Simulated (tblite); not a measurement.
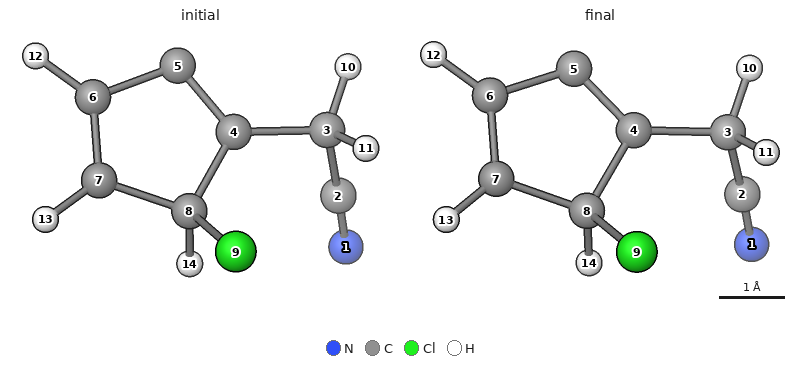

The structure of C₇H₅ClN (multiplicity 2) before (left) and after (right) a relaxation, at one scale.

The picture is a ball-and-stick view, seen at a tilt.

Computed with tblite, GFN2-xTB geometry optimisation, gas phase. 

Q: Describe what moved and what it gained.

A: N1 moves most after the best rigid fit: 0.096 Å. Largest moves by element: N 0.096 Å, C 0.085 Å, H 0.074 Å, Cl 0.020 Å. Among the contacts that change: C2–C3 1.492 → 1.444 Å, C4–C8 1.493 → 1.529 Å, C8–Cl9 1.755 → 1.780 Å, C7–C8 1.480 → 1.500 Å. Bond angles that change, for instance: C4–C5–C6 107.8° → 113.3°, C3–C4–C5 126.9° → 132.4°, C2–C3–C4 105.4° → 109.7°. Over 36 geometry steps the energy falls by 18.9 kJ/mol.

The GFN2-xTB geometry optimisation behind this (14 atoms in its input) took 0.21 s (wall time) on one thread of Arm Neoverse V2, with a peak memory of 0.18 GiB. The host was shared with other jobs.
